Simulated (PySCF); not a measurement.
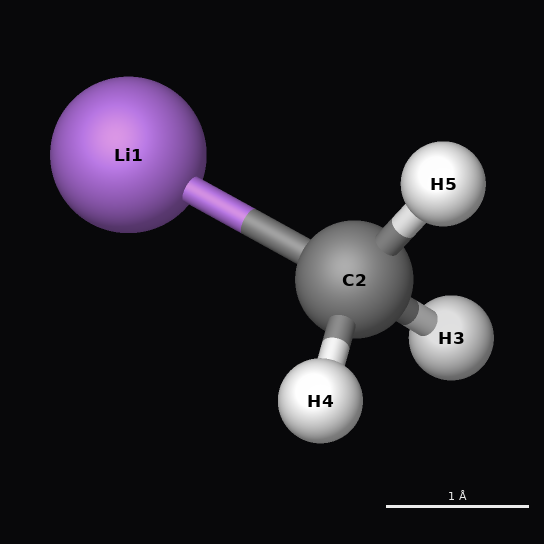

The atoms are numbered. Computed geometry: PBE0-D3(BJ)/def2-SVP optimisation. No frequency run is at hand to confirm it as a minimum.

Estimate the angles Li1–C2–H3, H3–C2–H4.

| angle | degrees |
| --- | --- |
| Li1–C2–H3 | 113.5 |
| H3–C2–H4 | 105.1 |

Timing: the PBE0-D3(BJ)/def2-SVP geometry optimisation behind this (5 atoms in its input) needed 1.6 s on one thread (processor not recorded).
